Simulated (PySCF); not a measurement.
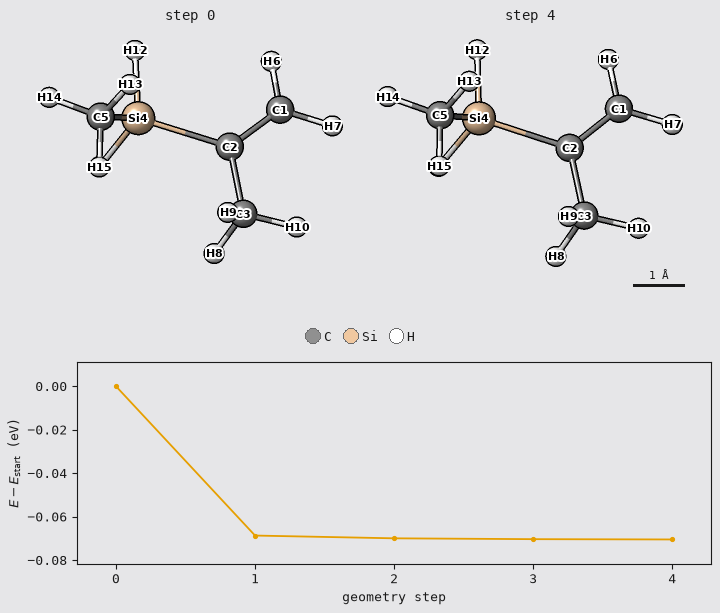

First and last geometry of a relaxation of C$_{4}$H$_{10}$Si, with the history of the run. A ball-and-stick model, seen from a free direction.

The start comes from GFN2-xTB.

All numbers below come from PySCF, PBE0-D3(BJ)/def2-SVP geometry optimisation, gas phase. 

Read the history and describe the run.

Answer. It converged. The energy falls by 0.070 eV in 4 geometry steps. The largest move after the best rigid fit is that of an H atom, 0.082 Å. Largest moves by element: H 0.082 Å, C 0.040 Å, Si 0.034 Å. Near-neighbour distances that change, for instance: H–Si 1.472 → 1.500 Å, C–Si 1.901 → 1.882 Å, C–H 1.077 → 1.095 Å, C–C 1.326 → 1.341 Å. Bond angles that change, for instance: C–C–Si 122.3° → 119.8°. The run took of the order of 70 core-seconds on a shared host.
